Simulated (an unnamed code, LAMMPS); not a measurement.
# Structural relaxation of amorphous SiO2 (96 atoms), part 3 of 4

Aim: bring amorphous SiO2 (96 atoms) to a nearby minimum of the energy and see what moves.

unnamed code; Kohn-Sham DFT, PBE, PAW (set soft_2), plane waves.

The cell: 32 Si and 64 O. The quench rate of 50 K/ps is orders of magnitude faster than experiment. The starting topology of bonds comes from the classical model. Only the Γ point is sampled in the main run, in a cell whose shortest periodic width is 11 Å.

So far. Step 4 (Relaxation): The relaxation changed the energy by -14.5 meV/atom, and atoms moved by 0.067 Å r.m.s., 0.14 Å at most.

### Step 6. Single point at the relaxed geometry

One more single point at the end of the walk gives the fuller output and checks the residual forces.

File input.yaml:

```yaml
crystal:
  lattice:
    - [10.9227, 0.0, 0.0]
    - [0.0, 10.9227, 0.0]
    - [0.0, 0.0, 10.9227]
  atoms:
    - { symbol: Si, position: [0.70099, 0.56491, 0.70245] }
    - { symbol: Si, position: [0.47892, 0.58167, 0.43032] }
    - { symbol: Si, position: [0.25959, 0.48513, 0.3472] }
    - { symbol: Si, position: [0.42933, 0.50578, 0.70285] }
    - { symbol: Si, position: [0.18386, 0.33536, 0.72327] }
    - { symbol: Si, position: [0.40345, 0.07981, 0.0197] }
    - { symbol: Si, position: [0.74837, 0.72886, 0.92697] }
    - { symbol: Si, position: [0.28792, 0.97002, 0.46375] }
    - { symbol: Si, position: [0.86224, 0.4013, 0.29217] }
    - { symbol: Si, position: [0.51106, 0.33768, 0.08793] }
    - { symbol: Si, position: [0.05966, 0.76423, 0.18987] }
    - { symbol: Si, position: [0.24059, 0.2417, 0.45304] }
    - { symbol: Si, position: [0.65495, 0.7581, 0.51212] }
    - { symbol: Si, position: [0.55776, 0.8736, 0.08978] }
    - { symbol: Si, position: [0.91361, 0.38892, 0.79249] }
    - { symbol: Si, position: [0.60747, 0.33566, 0.36354] }
    - { symbol: Si, position: [0.89645, 0.97469, 0.91275] }
    - { symbol: Si, position: [0.17041, 0.07903, 0.84538] }
    - { symbol: Si, position: [0.85091, 0.1233, 0.68546] }
    - { symbol: Si, position: [0.12917, 0.63884, 0.94926] }
    - { symbol: Si, position: [0.07246, 0.97022, 0.61888] }
    - { symbol: Si, position: [0.70544, 0.9498, 0.33533] }
    - { symbol: Si, position: [0.23602, 0.41897, 0.089] }
    - { symbol: Si, position: [0.31774, 0.89841, 0.19441] }
    - { symbol: Si, position: [0.60241, 0.12174, 0.53677] }
    - { symbol: Si, position: [0.02833, 0.59356, 0.43024] }
    - { symbol: Si, position: [0.08195, 0.22661, 0.21461] }
    - { symbol: Si, position: [0.76998, 0.462, 0.0292] }
    - { symbol: Si, position: [0.47671, 0.91787, 0.65819] }
    - { symbol: Si, position: [0.32255, 0.74015, 0.79545] }
    - { symbol: Si, position: [0.91383, 0.00619, 0.17483] }
    - { symbol: Si, position: [0.07114, 0.71052, 0.68923] }
    - { symbol: O, position: [0.9639, 0.07011, 0.60322] }
    - { symbol: O, position: [0.75689, 0.32137, 0.36192] }
    - { symbol: O, position: [0.05813, 0.41564, 0.75156] }
    - { symbol: O, position: [0.84672, 0.03122, 0.04286] }
    - { symbol: O, position: [0.62902, 0.40321, 0.01813] }
    - { symbol: O, position: [0.81973, 0.03039, 0.798] }
    - { symbol: O, position: [0.17606, 0.2802, 0.10754] }
    - { symbol: O, position: [0.40943, 0.6197, 0.79597] }
    - { symbol: O, position: [0.18616, 0.83793, 0.16803] }
    - { symbol: O, position: [0.367, 0.58595, 0.33286] }
    - { symbol: O, position: [0.24307, 0.73563, 0.92348] }
    - { symbol: O, position: [0.55623, 0.25148, 0.47735] }
    - { symbol: O, position: [0.29766, 0.05328, 0.91749] }
    - { symbol: O, position: [0.69895, 0.68119, 0.7953] }
    - { symbol: O, position: [0.22121, 0.72414, 0.6836] }
    - { symbol: O, position: [0.42672, 0.81505, 0.13425] }
    - { symbol: O, position: [0.63331, 0.7832, 0.00251] }
    - { symbol: O, position: [0.88969, 0.25135, 0.74559] }
    - { symbol: O, position: [0.7878, 0.60535, 0.99721] }
    - { symbol: O, position: [0.17024, 0.2272, 0.82609] }
    - { symbol: O, position: [0.36933, 0.89524, 0.56047] }
    - { symbol: O, position: [0.74907, 0.83487, 0.42381] }
    - { symbol: O, position: [0.01208, 0.84817, 0.68016] }
    - { symbol: O, position: [0.71246, 0.63215, 0.56841] }
    - { symbol: O, position: [0.04254, 0.64872, 0.82472] }
    - { symbol: O, position: [0.82236, 0.03247, 0.29052] }
    - { symbol: O, position: [0.94807, 0.86161, 0.18189] }
    - { symbol: O, position: [0.33062, 0.90563, 0.33977] }
    - { symbol: O, position: [0.57795, 0.47573, 0.71714] }
    - { symbol: O, position: [0.52437, 0.99294, 0.0058] }
    - { symbol: O, position: [0.18119, 0.49826, 0.97373] }
    - { symbol: O, position: [0.05093, 0.67275, 0.07147] }
    - { symbol: O, position: [0.54998, 0.30104, 0.22857] }
    - { symbol: O, position: [0.1819, 0.01801, 0.70961] }
    - { symbol: O, position: [0.46216, 0.21628, 0.01549] }
    - { symbol: O, position: [0.17999, 0.27947, 0.58415] }
    - { symbol: O, position: [0.19168, 0.48545, 0.21513] }
    - { symbol: O, position: [0.73612, 0.14276, 0.59609] }
    - { symbol: O, position: [0.61115, 0.03, 0.41852] }
    - { symbol: O, position: [0.51574, 0.06386, 0.64721] }
    - { symbol: O, position: [0.91832, 0.50179, 0.38782] }
    - { symbol: O, position: [0.63672, 0.90442, 0.21214] }
    - { symbol: O, position: [0.41409, 0.85947, 0.78298] }
    - { symbol: O, position: [0.32004, 0.35458, 0.39265] }
    - { symbol: O, position: [0.54182, 0.71535, 0.42469] }
    - { symbol: O, position: [0.38625, 0.42277, 0.0847] }
    [... 12 atom lines left out ...]
    - { symbol: O, position: [0.41484, 0.55083, 0.56175] }
    - { symbol: O, position: [0.32025, 0.11655, 0.46792] }
    - { symbol: O, position: [0.79906, 0.46472, 0.17445] }
    - { symbol: O, position: [0.33432, 0.04071, 0.1474] }
    - { symbol: O, position: [0.57762, 0.47801, 0.39228] }
    - { symbol: O, position: [0.60101, 0.84261, 0.62288] }
kpoints:
  mp_grid: { grid: [1, 1, 1] }
hamiltonian:
  xc: pbe
scf:
  occupations: { method: fermi_dirac, width: 0.025 }
output:
  forces: true
  stress: true
  populations: true
  dos:
    method: { smearing: { sigma: 0.08 } }
    de: 0.05
    projected: { site_lists: { O: [O], Si: [Si] } }
  eigenvalues: true
  write_density: true
  write_potential: true
  volumetric_format: npy
```

Launch:

```bash
dft run input.yaml --threads 4 --pin off --max-ram 8192MiB --backend cpu --events-out ev --progress --plain --runs-dir out
```

Numbers of over 12 decimals in the logs are rounded to 6 here.

The program printed:

```text
[...]
Crystal: 96 atoms, lattice volume = 1303.137 Å³
Basis set: ecut = 420 eV, 25533 PW (Γ), exchange–correlation on 150×150×150 points (8 copies of the dense FFT grid, shifted against one another)
Bands: 352, of which v1, the nominal top of the filled ones, is band 256 counted from 1 (255 counted from 0)
Symmetry: 1 space group operations
[...]
k-points: 1
[...]
SCF iter   1: F=—  HF=-56763.059789 eV  |F-HF|=—  |Δ(HF+E_count)|=         —  Δρ=1.89e-3  dr2=6.45e-2  ethr=1.77e-3  ⟨swp⟩=6.0  Hψ=1693  notcnv=0  defer=46
[...]
SCF iter   9: F=-56763.061233 eV  HF=-56763.061233 eV  |F-HF|=2.04e-9  |Δ(HF+E_count)|=   4.08e-8  Δρ=8.87e-7  dr2=9.75e-9  ethr=1.95e-11  ⟨swp⟩=9.0  Hψ=2178  notcnv=0
SCF 1 converged in 9 iterations: F = -56763.061233 eV  dr2 = 9.75e-9
[...]
SCF converged after 9 iterations
Free energy (F): -56763.061233 eV
[...]
Internal energy: -56763.061233 eV  (E = F + TS)
E sigma→0 (E₀):  -56763.061233 eV
Fermi energy:    4.587595 eV
[...]
--- Forces (eV/Å), atoms counted from 1 ---
  atom   1  Si    -0.00818926    -0.00653341     0.00324315
  atom   2  Si     0.00142684    -0.01054382    -0.00251562
  atom   3  Si     0.00044529    -0.00994320     0.00481414
  atom   4  Si    -0.00110247     0.00789481     0.00059233
  atom   5  Si     0.00967509    -0.01795259     0.00086411
  atom   6  Si    -0.00485514     0.00643204     0.00225298
  atom   7  Si    -0.00200247    -0.00299063     0.01266375
  atom   8  Si     0.00005702     0.00057286    -0.00606079
  atom   9  Si     0.00056704    -0.00222054    -0.00817825
  atom  10  Si     0.01359779     0.00729819     0.00672611
  atom  11  Si     0.00565074     0.00675792    -0.00618426
  atom  12  Si    -0.00136211     0.00228554    -0.00666020
  atom  13  Si    -0.00949897    -0.01694270     0.00452528
  atom  14  Si    -0.01053307     0.00141794     0.00666346
[...]
atom  95  O     -0.00503004     0.00228935     0.00303818
  atom  96  O      0.00130883     0.00041513     0.00279380
  max |Σ_I F_I| component: 1.78e-5 eV/Å
--- Stress (GPa, compression-positive) ---
       -1.318617      -2.456771       1.746936
       -2.456770       1.471020       1.518087
        1.746934       1.518084       0.452644
  P = ⅓ Tr σ = 0.2017 GPa (2.017 kbar)
--- Band table (eV) ---
[...]
--- Löwdin populations: 96 sites ---
  site symbol       q [e]
     0     Si      2.2304
     1     Si      2.2220
     2     Si      2.2500
[...]
95      O      6.7844
  spilling = 0.013703 (of n_electrons = 512.000000)
```

Run time: 25 s. Hardware: 4 threads of Arm Neoverse V1, shared host; peak memory 1.5 GiB.

Numbers from this run:

```
free energy                                      : -56763.0612 eV
free energy per atom                             : -591.2819 eV/atom
SCF cycles                                       : 9
pressure                                         : 0.2017 GPa
r.m.s. force component                           : 0.0066 eV/Å
longest force                                    : 0.0296 eV/Å
Fermi energy                                     : 4.588 eV
gap (highest filled to lowest empty level) : 5.239 eV
spilling of the projection                       : 0.0137
```

Löwdin charges by element (they lack the spilled electrons, 0.073 e an atom on average):

| element | coordination | atoms | mean charge (e) | spread | least | most |
| --- | --- | --- | --- | --- | --- | --- |
| O | all | 64 | -0.781 | 0.0093 | -0.801 | -0.753 |
| Si | all | 32 | 1.78 | 0.0121 | 1.75 | 1.80 |

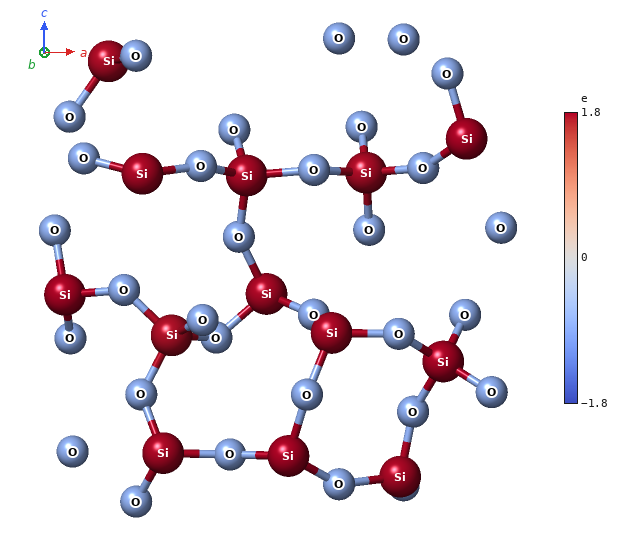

Atoms coloured by Löwdin charge. Drawn is a slice 4 Å thick, seen along the normal of the ac plane. Bonds to atoms that aren't drawn are left out.

Density of states as counts of states in windows of 1 eV (from the Fermi level), total and the larger projections:

| from (eV) | to (eV) | total | O p | Si p | Si s |
| --- | --- | --- | --- | --- | --- |
| -18 | -12 | 0.0 | 0.0 | 0.0 | 0.0 |
| -12 | -11 | 13.4 | 8.8 | 0.4 | 3.7 |
| -11 | -10 | 17.4 | 11.7 | 1.1 | 3.6 |
| -10 | -9 | 18.6 | 13.0 | 1.9 | 2.6 |
| -9 | -8 | 29.2 | 21.9 | 5.5 | 1.1 |
| -8 | -7 | 49.4 | 38.5 | 9.7 | 0.2 |
| -7 | -6 | 14.2 | 11.1 | 1.7 | 0.1 |
| -6 | -5 | 59.2 | 51.3 | 4.3 | 0.2 |
| -5 | -4 | 77.9 | 72.1 | 2.7 | 0.1 |
| -4 | -3 | 83.0 | 79.4 | 1.6 | 0.1 |
| -3 | -2 | 21.7 | 21.3 | 0.2 | 0.0 |
| -2 | 2 | 0.0 | 0.0 | 0.0 | 0.0 |
| 2 | 3 | 2.0 | 0.1 | 0.1 | 1.1 |
| 3 | 4 | 1.1 | 0.1 | 0.3 | 0.4 |
| 4 | 5 | 14.2 | 1.3 | 4.1 | 4.8 |

Between -23 and -18 eV lie 128 more states.

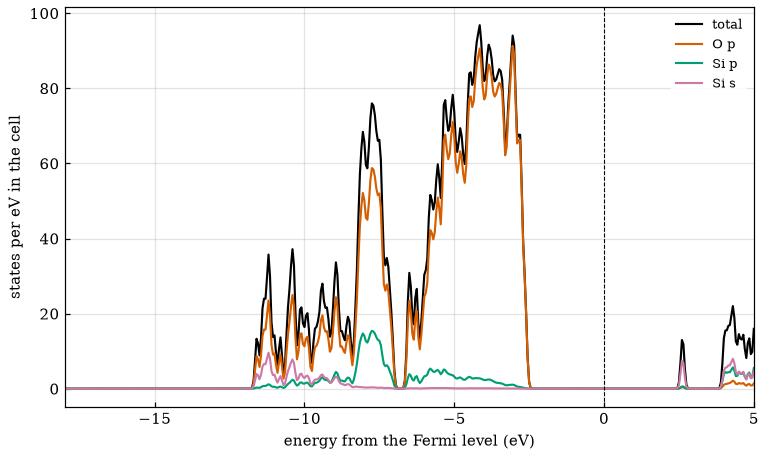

Total and projected density of states, with the broadening of the input.

The levels nearest the highest filled one (over half full), pooled over k-points and spins:

| level less the highest filled one (eV) | occupation |
| --- | --- |
| -0.193 | 2 |
| -0.178 | 2 |
| -0.155 | 2 |
| -0.127 | 2 |
| -0.0507 | 2 |
| 0 | 2 |
| 5.24 | 0 |
| 6.64 | 0 |
| 6.77 | 0 |
| 6.89 | 0 |
| 6.97 | 0 |
| 7.13 | 0 |

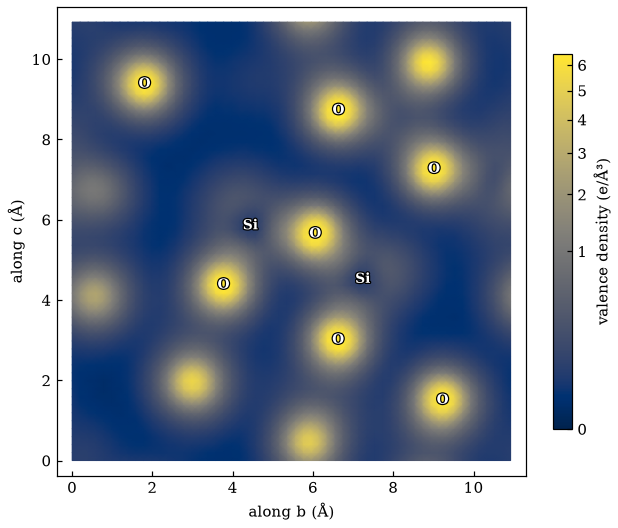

Valence density in the bc plane at fractional x = 0.170, with atoms of Si and O within 0.2 Å of it. It is the smooth field of the valence electrons, not physical close to the nuclei. The map starts off the cell's origin, so that atoms lie inside it. The colour scale is stretched toward low values.

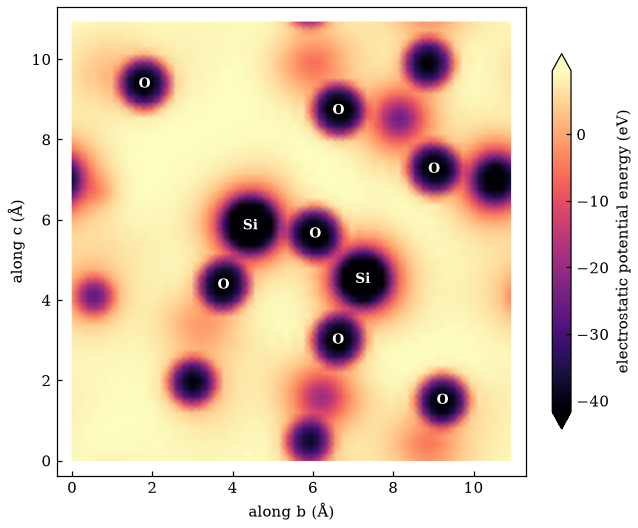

Electrostatic potential energy in the bc plane at fractional x = 0.170, with atoms of Si and O within 0.2 Å of it. With pseudopotentials it is smooth inside the atoms' cores, unlike the true potential. The map starts off the cell's origin, so that atoms lie inside it.

Mean Löwdin charges: O -0.78, Si +1.78 e (they miss 1.4 % of the electrons, so they add up to more than the cell's charge). The largest share in the top eV of filled states is O p (98 % of the projected weight), and in the lowest eV of empty states Si s (65 % of the projected weight).

The surroundings of Si27, picked at random, nearest first, numbered as they follow in the input and with coordinates relative to it.

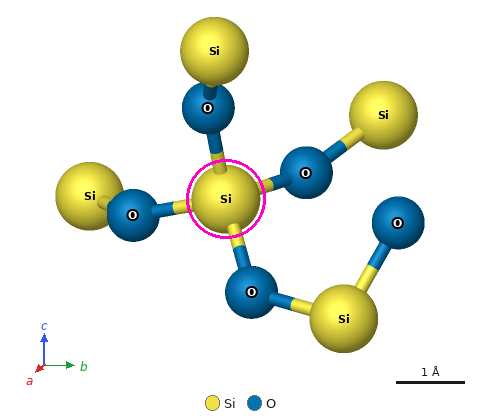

The atoms of the table, within 3.2 Å (arrows a, b, c point along x, y, z); some may hide others; the central atom is ringed.

| atom | x | y | z | distance (Å) | bonds | Löwdin charge (e) |
| --- | --- | --- | --- | --- | --- | --- |
| Si27 | 0.00 | 0.00 | 0.00 | 0.00 | 4 | 1.78 |
| O84 | -1.28 | 0.96 | 0.17 | 1.61 | 2 | -0.80 |
| O85 | 0.60 | -0.15 | 1.50 | 1.62 | 2 | -0.79 |
| O82 | -0.50 | -1.49 | -0.41 | 1.62 | 2 | -0.78 |
| O39 | 1.03 | 0.59 | -1.17 | 1.66 | 2 | -0.78 |
| Si23 | 1.68 | 2.10 | -1.37 | 3.02 | 4 | 1.78 |
| Si31 | -1.84 | -2.41 | -0.43 | 3.06 | 4 | 1.78 |
| O69 | 1.20 | 2.83 | 0.01 | 3.07 | 2 | -0.79 |
| Si12 | 1.73 | 0.16 | 2.60 | 3.13 | 4 | 1.78 |
| Si9 | -2.40 | 1.91 | 0.85 | 3.18 | 4 | 1.80 |

The column of bonds counts only the pairs O-Si within 2.08 Å; other neighbours, such as metal atoms beside each other in a compound, aren't counted, and periodic images can show an atom twice.

### Step 7. K-mesh 2×2×2

A denser mesh tests the sampling of the Brillouin zone.

input.yaml: that of step 6 with these lines changed.

```diff
@@ -8,3 +8,3 @@
 kpoints:
-  mp_grid: { grid: [1, 1, 1] }
+  mp_grid: { grid: [2, 2, 2] }
 hamiltonian:
@@ -22,4 +22 @@
   eigenvalues: true
-  write_density: true
-  write_potential: true
-  volumetric_format: npy
```

The program printed:

```text
[...]
Crystal: 96 atoms, lattice volume = 1303.137 Å³
Basis set: ecut = 420 eV, 25533 PW (Γ), exchange–correlation on 150×150×150 points (8 copies of the dense FFT grid, shifted against one another)
Bands: 352, of which v1, the nominal top of the filled ones, is band 256 counted from 1 (255 counted from 0)
Symmetry: 1 space group operations
[...]
k-points: 8
[...]
SCF iter   1: F=—  HF=-56763.111408 eV  |F-HF|=—  |Δ(HF+E_count)|=         —  Δρ=1.90e-3  dr2=6.51e-2  ethr=1.77e-3  ⟨swp⟩=6.6  Hψ=13642  notcnv=0  defer=360
[...]
SCF iter   8: F=—  HF=-56763.110465 eV  |F-HF|=—  |Δ(HF+E_count)|=   1.60e-7  Δρ=4.45e-6  dr2=1.94e-7  ethr=1.95e-11  ⟨swp⟩=14.1  Hψ=16315  notcnv=0
SCF iter   9: F=-56763.110465 eV  HF=-56763.110465 eV  |F-HF|=2.53e-9  |Δ(HF+E_count)|=   3.89e-8  Δρ=8.73e-7  dr2=9.40e-9  ethr=1.95e-11  ⟨swp⟩=4.8  Hψ=9728  notcnv=0
SCF 1 converged in 9 iterations: F = -56763.110465 eV  dr2 = 9.40e-9
[...]
SCF converged after 9 iterations
Free energy (F): -56763.110465 eV
[...]
Internal energy: -56763.110465 eV  (E = F + TS)
E sigma→0 (E₀):  -56763.110465 eV
Fermi energy:    4.615234 eV
[...]
Σ components = -56763.110465   (vs F -56763.110465, Δ=0.00e0)
--- Forces (eV/Å), atoms counted from 1 ---
  atom   1  Si    -0.01006760     0.00809626     0.00019582
  atom   2  Si     0.00113232    -0.00990988    -0.00000855
  atom   3  Si     0.00132005    -0.00890120     0.00506510
  atom   4  Si    -0.00684523     0.01311490    -0.00278442
[...]
atom  96  O     -0.00007525     0.00211837     0.00413676
  max |Σ_I F_I| component: 1.88e-5 eV/Å
--- Stress (GPa, compression-positive) ---
       -1.311072      -2.455486       1.746849
       -2.455486       1.481031       1.515115
        1.746847       1.515112       0.455756
  P = ⅓ Tr σ = 0.2086 GPa (2.086 kbar)
--- Band table (eV; the first three rows and the last of 8) ---
[...]
--- Löwdin populations: 96 sites ---
  site symbol       q [e]
     0     Si      2.2305
     1     Si      2.2222
     2     Si      2.2502
[...]
95      O      6.7844
  spilling = 0.013702 (of n_electrons = 512.000000)
```

Elapsed: 4.1 min, on 4 threads; peak memory 5.9 GiB; 16 min of CPU time.

The program notes that it cut back its work space to fit the memory limit.

Geometry and reference: those of the single point at the relaxed geometry.

Forces differ from those of the single point at the relaxed geometry by 3.6 meV/Å r.m.s.; the energy by -0.51 meV/atom and the gap by -0.011 eV. It took 4.1 min and 9 cycles; the reference's time can't be set against it, since the two runs asked for unlike analyses.

(Continued in part 4 of 4.)

[Logs are printed without paths, hosts, clocks, repeated set-up lines and the standing remarks that a program may print on its own settings, such as how far it seeks lower states.]

[Hosts, paths, dates, database ids (printed as entryN), source tags and the programs' standing remarks are cut or masked in the printed files.]
